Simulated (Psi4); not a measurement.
# Single-point calculation, with input and output: ZrHSCl3

The run: single-point calculation of ZrHSCl3. Method and program: MP2/def2-TZVP, RHF, core potentials def2 (Psi4 1.11).

The geometry comes from this level: PBE0-D4/def2-TZVP.

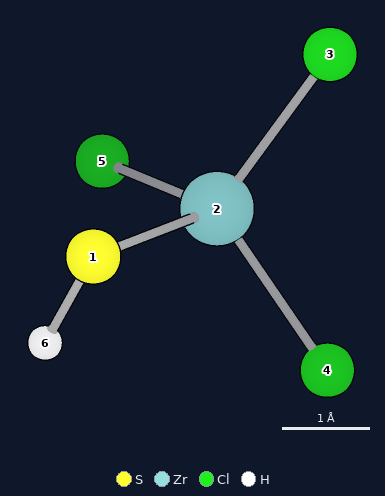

Fig. 1: The structure as given in the input (ball-and-stick view, seen at a tilt; atoms are numbered from 1 in the order of the input). Sticks mark near contacts. Bond lengths as drawn: Cl–Zr 2.32 Å, H–S 1.35 Å and S–Zr 2.41 Å.

## Input (job.py)
```python
import psi4

psi4.set_memory('1600 MB')
psi4.set_num_threads(1)
psi4.core.set_output_file('run.log', False)

geom = psi4.geometry("""
S     -1.764400     0.868400    -0.029200
Zr     0.503300     0.052400     0.049100
Cl     1.829800     1.899000     0.490400
Cl     0.662300    -1.565900     1.709100
Cl     1.018400    -0.934900    -1.990300
H     -2.207300    -0.382900    -0.275200
symmetry c1
""")

psi4.set_options({
    'basis': 'def2-TZVP',
    'scf_type': 'df',
    'num_frozen_docc': 20,
    'guess': 'modhuckel',
})

result, w = psi4.energy('mp2', molecule=geom, return_wfn=True)
print(f'mp2 energy: {result:.10f} Eh')
```

Hardware: 1 thread of Intel Xeon @ 2.50GHz (Skylake/Cascade Lake), 12 GiB of memory available, shared host.

Launch command:
```bash
python job.py
```

## The program's output
```
=> Loading Basis Set <=

    Name: DEF2-TZVP
    Role: ORBITAL
    Keyword: BASIS

    !!!  WARNING: ECP capability is in beta. Please check occupations closely.  !!!

         ---------------------------------------------------------
                                   SCF
                              RHF Reference
                        1 Threads,   1525 MiB Core
         ---------------------------------------------------------

  ==> Geometry <==

    Molecular point group: c1
    Full point group: C1

    Geometry (in Angstrom), charge = 0, multiplicity = 1:

       Center              X                  Y                   Z               Mass
    ------------   -----------------  -----------------  -----------------  -----------------
         S           -2.244537600523     0.819910842613    -0.075377679075    31.972071174400
         ZR           0.023162399477     0.003910842613     0.002922320925    89.904697700000
         CL           1.349662399477     1.850510842613     0.444222320925    34.968852682000
         CL           0.182162399477    -1.614389157387     1.662922320925    34.968852682000
         CL           0.538262399477    -0.983389157387    -2.036477679075    34.968852682000
         H           -2.687437600523    -0.431389157387    -0.321377679075     1.007825032230

  Running in c1 symmetry.

  Rotational constants: A =      0.03428  B =      0.03304  C =      0.03271 [cm^-1]
  Rotational constants: A =   1027.70575  B =    990.51320  C =    980.56003 [MHz]
  Nuclear repulsion =  429.823415635808374

  Charge       = 0
  Multiplicity = 1
  Electrons    = 80
  Nalpha       = 40
  Nbeta        = 40

  ==> Algorithm <==

  SCF Algorithm Type is DF.
  DIIS enabled.
  MOM disabled.
  Fractional occupation disabled.
  Guess Type is MODHUCKEL.
  Energy threshold   = 1.00e-08
  Density threshold  = 1.00e-08
  Integral threshold = 1.00e-12

  ==> Primary Basis <==

  Basis Set: DEF2-TZVP
    Blend: DEF2-TZVP
    Number of shells: 70
    Number of basis functions: 194
    Number of Cartesian functions: 220
    Spherical Harmonics?: true
    Max angular momentum: 3

  Core potential: DEF2-TZVP
    Number of shells: 4
    Number of ECP primitives: 14
    Number of ECP core electrons: 28
    Max angular momentum: 3

   => Loading Basis Set <=

    Name: (DEF2-TZVP AUX)
    Role: JKFIT
    Keyword: DF_BASIS_SCF

  ==> Integral Setup <==

  DFHelper Memory: AOs need 0.215 GiB; user supplied 1.118 GiB.
  SCF_SUBTYPE=INCORE selected. In-core MEM_DF algorithm will be used.
  Using in-core AOs.

  ==> MemDFJK: Density-Fitted J/K Matrices <==

    J tasked:                   Yes
    K tasked:                   Yes
    wK tasked:                   No
    Memory [MiB]:              1144
    Algorithm:                 Core
    Schwarz Cutoff:           1E-12
    Mask sparsity (%):       9.5015
    Fitting Condition:        1E-10

   => Auxiliary Basis Set <=

  Basis Set: (DEF2-TZVP AUX)
    Blend: DEF2-UNIVERSAL-JKFIT
    Number of shells: 207
    Number of basis functions: 785
    Number of Cartesian functions: 1024
    Spherical Harmonics?: true
    Max angular momentum: 6

  Minimum eigenvalue in the overlap matrix is 5.6872865436E-03.
  Reciprocal condition number of the overlap matrix is 1.1373465663E-03.
    Using symmetric orthogonalization.

  ==> Pre-Iterations <==

   -------------------------------------------------------
    Irrep   Nso     Nmo     Nalpha   Nbeta   Ndocc  Nsocc
   -------------------------------------------------------
     A        194     194      40      40      40       0
   -------------------------------------------------------
    Total     194     194      40      40      40       0
   -------------------------------------------------------

  ==> Iterations <==

                           Total Energy        Delta E     RMS |[F,P]|

   @DF-RHF iter   1: -1822.55352924825206   -1.82255e+03   1.17407e-02 ADIIS/DIIS
   @DF-RHF iter   2: -1823.16352583627190   -6.09997e-01   4.07993e-03 ADIIS/DIIS
   @DF-RHF iter   3: -1823.39637245768154   -2.32847e-01   2.16065e-03 ADIIS/DIIS
   @DF-RHF iter   4: -1823.49544475243033   -9.90723e-02   2.06060e-04 ADIIS/DIIS
   @DF-RHF iter   5: -1823.49728474163453   -1.83999e-03   7.83495e-05 DIIS
   @DF-RHF iter   6: -1823.49776260122439   -4.77860e-04   2.71364e-05 DIIS
   @DF-RHF iter   7: -1823.49781704449356   -5.44433e-05   9.91960e-06 DIIS
   @DF-RHF iter   8: -1823.49782307415785   -6.02966e-06   2.59621e-06 DIIS
   @DF-RHF iter   9: -1823.49782367214038   -5.97983e-07   7.78110e-07 DIIS
   @DF-RHF iter  10: -1823.49782373032917   -5.81888e-08   2.94035e-07 DIIS
   @DF-RHF iter  11: -1823.49782373851599   -8.18682e-09   9.08803e-08 DIIS
   @DF-RHF iter  12: -1823.49782373927655   -7.60565e-10   3.24053e-08 DIIS
   @DF-RHF iter  13: -1823.49782373934931   -7.27596e-11   1.05645e-08 DIIS
   @DF-RHF iter  14: -1823.49782373935955   -1.02318e-11   3.48422e-09 DIIS
  Energy and wave function converged.

  ==> Post-Iterations <==

    Orbital Energies [Eh]
    ---------------------

    Doubly Occupied:

       1A   -104.846117     2A   -104.841249     3A   -104.841181
       4A    -91.965382     5A    -10.576502     6A    -10.571605
       7A    -10.571538     8A     -8.972923     9A     -8.042734
      10A     -8.042194    11A     -8.042164    12A     -8.037860
      13A     -8.037793    14A     -8.037312    15A     -8.037296
      16A     -8.037244    17A     -8.037229    18A     -6.654059
      19A     -6.653232    20A     -6.652751    21A     -2.664258
      22A     -1.643357    23A     -1.641081    24A     -1.637305
      25A     -1.098494    26A     -1.086899    27A     -1.085056
      28A     -0.968042    29A     -0.569446    30A     -0.545416
      31A     -0.534800    32A     -0.533366    33A     -0.510965
      34A     -0.510237    35A     -0.501901    36A     -0.488801
      37A     -0.485672    38A     -0.473965    39A     -0.452741
      40A     -0.405307

    Virtual:

      41A      0.031518    42A      0.041717    43A      0.054553
      44A      0.056809    45A      0.058011    46A      0.063635
      47A      0.083988    48A      0.090997    49A      0.091512
      50A      0.160075    51A      0.223730    52A      0.228442
      53A      0.246184    54A      0.265569    55A      0.269422
      56A      0.270002    57A      0.282712    58A      0.292882
      59A      0.294632    60A      0.369001    61A      0.402052
      62A      0.438305    63A      0.446817    64A      0.462874
      65A      0.466785    66A      0.503743    67A      0.517073
      68A      0.527023    69A      0.537076    70A      0.540002
      71A      0.557192    72A      0.560704    73A      0.561918
      74A      0.571588    75A      0.585313    76A      0.594010
      77A      0.608881    78A      0.613230    79A      0.618048
      80A      0.629722    81A      0.635181    82A      0.642698
      83A      0.649386    84A      0.699805    85A      0.704790
      86A      0.714826    87A      0.758449    88A      0.778817
      89A      0.778999    90A      0.818796    91A      0.818921
      92A      0.844150    93A      1.009490    94A      1.010840
      95A      1.011216    96A      1.029269    97A      1.131122
      98A      1.141259    99A      1.155654   100A      1.158424
     101A      1.180863   102A      1.191090   103A      1.192305
     104A      1.202366   105A      1.217911   106A      1.224887
     107A      1.231512   108A      1.258465   109A      1.492820
     110A      1.606711   111A      1.617586   112A      1.643906
     113A      1.662224   114A      1.699629   115A      1.759719
     116A      1.785014   117A      1.858748   118A      1.861812
     119A      1.880396   120A      1.935841   121A      2.027021
     122A      2.050864   123A      2.070406   124A      2.073148
     125A      2.078825   126A      2.095726   127A      2.103926
     128A      2.120060   129A      2.124177   130A      2.132321
     131A      2.161307   132A      2.163498   133A      2.172453
     134A      2.183156   135A      2.201886   136A      2.232084
     137A      2.242936   138A      2.249610   139A      2.253665
     140A      2.256021   141A      2.262189   142A      2.366429
     143A      2.382634   144A      2.383138   145A      2.385305
     146A      2.387539   147A      2.387718   148A      2.388389
     149A      2.388686   150A      2.397064   151A      2.404466
     152A      2.408871   153A      2.423825   154A      2.438640
     155A      2.496195   156A      2.528975   157A      2.537804
     158A      2.550371   159A      2.557901   160A      2.562774
     161A      2.563228   162A      2.574030   163A      2.610820
     164A      2.614133   165A      2.615990   166A      2.622374
     167A      2.625861   168A      2.636365   169A      2.649490
     170A      2.662064   171A      2.843064   172A      2.969224
     173A      3.163607   174A      3.193496   175A      3.277661
     176A      3.279293   177A      9.557353   178A      9.635287
     179A      9.747172   180A     11.481811   181A     11.489539
     182A     11.491508   183A     11.506207   184A     11.527241
     185A     11.533061   186A     11.618116   187A     11.699375
     188A     11.700320   189A     19.511389   190A     20.307664
     191A     25.752166   192A     25.776901   193A     25.834548
     194A     72.585964

    Final Occupation by Irrep:
              A
    DOCC [    40 ]
    NA   [    40 ]
    NB   [    40 ]

  @DF-RHF Final Energy: -1823.49782373935955

   => Energetics <=

    Nuclear Repulsion Energy =            429.8234156358083737
    One-Electron Energy =               -3391.9715315401699627
    Two-Electron Energy =                1138.6502921650019289
    Total Energy =                      -1823.4978237393595464

Computation Completed

Properties will be evaluated at   0.000000,   0.000000,   0.000000 [a0]

Properties computed using the SCF density matrix

 Multipole Moments:

 ------------------------------------------------------------------------------------
     Multipole            Electronic (a.u.)      Nuclear  (a.u.)        Total (a.u.)
 ------------------------------------------------------------------------------------

 L = 1.  Multiply by 2.5417464519 to convert [e a0] to [Debye]
 Dipole X            :          5.7235555           -5.9159918           -0.1924363
 Dipole Y            :         -0.2146012            0.0577640           -0.1568372
 Dipole Z            :          0.5072729           -0.5499374           -0.0426645
 Magnitude           :                                                    0.2518926

 ------------------------------------------------------------------------------------

	total time  =          9 seconds =       0.15 minutes

  //>>>>>>>>>>>>>>>>>>>>>>>>>>>>>>>>>>>//
  //               DFMP2               //
  //<<<<<<<<<<<<<<<<<<<<<<<<<<<<<<<<<<<//

   => Loading Basis Set <=

    Name: (DEF2-TZVP AUX)
    Role: RIFIT
    Keyword: DF_BASIS_MP2

	 --------------------------------------------------------
	                          DF-MP2
	      2nd-Order Density-Fitted Moller-Plesset Theory
	              RMP2 Wavefunction,   1 Threads

	 --------------------------------------------------------

   => Auxiliary Basis Set <=

  Basis Set: (DEF2-TZVP AUX)
    Blend: DEF2-TZVP-RI
    Number of shells: 154
    Number of basis functions: 610
    Number of Cartesian functions: 802
    Spherical Harmonics?: true
    Max angular momentum: 5

	 --------------------------------------------------------
	                 NBF =   194, NAUX =   610
	 --------------------------------------------------------
	   CLASS    FOCC     OCC    AOCC    AVIR     VIR    FVIR
	   PAIRS      20      40      20     154     154       0
	 --------------------------------------------------------

	-----------------------------------------------------------
	 ==================> DF-MP2 Energies <====================
	-----------------------------------------------------------
	 Reference Energy          =   -1823.4978237393595464 [Eh]
	 Singles Energy            =      -0.0000000000000000 [Eh]
	 Same-Spin Energy          =      -0.2839811278769578 [Eh]
	 Opposite-Spin Energy      =      -0.7514053349524903 [Eh]
	 Correlation Energy        =      -1.0353864628294480 [Eh]
	 Total Energy              =   -1824.5332102021889114 [Eh]
	-----------------------------------------------------------
	 ================> DF-SCS-MP2 Energies <==================
	-----------------------------------------------------------
	 SCS Same-Spin Scale       =       0.3333333333333333 [-]
	 SCS Opposite-Spin Scale   =       1.2000000000000000 [-]
	 SCS Same-Spin Energy      =      -0.0946603759589859 [Eh]
	 SCS Opposite-Spin Energy  =      -0.9016864019429883 [Eh]
	 SCS Correlation Energy    =      -0.9963467779019742 [Eh]
	 SCS Total Energy          =   -1824.4941705172614093 [Eh]
	-----------------------------------------------------------

	total time  =          2 seconds =       0.03 minutes
```

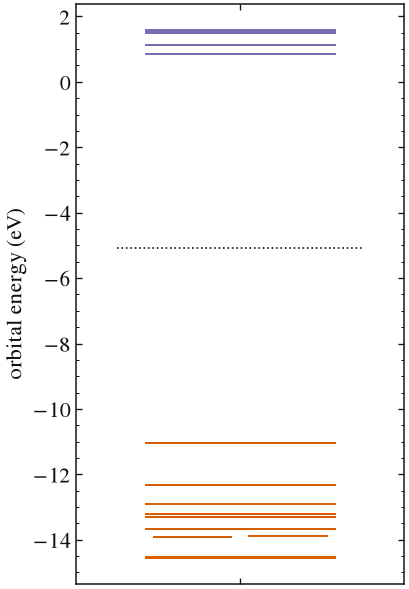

Fig. 2: Orbital energies near the frontier (SCF reference); the dotted line parts filled from empty levels, and levels within 0.02 eV of each other stand side by side. Highest filled −11.03 eV, lowest empty 0.86 eV, 11.89 eV apart.

## Summary

```json
{"quantity": "outcome", "value": "converged"}
{"quantity": "total energy", "value": "−1824.533210 hartree"}
{"quantity": "SCF energy", "value": "−1823.497824 hartree"}
{"quantity": "MP2 energy", "value": "−1824.533210 hartree"}
{"quantity": "correlation energy", "value": "−1.035386 hartree"}
{"quantity": "basis functions", "value": "194"}
{"quantity": "HOMO of the SCF reference", "value": "−11.03 eV"}
{"quantity": "LUMO of the SCF reference", "value": "0.86 eV"}
{"quantity": "wall time", "value": "13 s"}
{"quantity": "peak memory", "value": "0.48 GiB"}
```
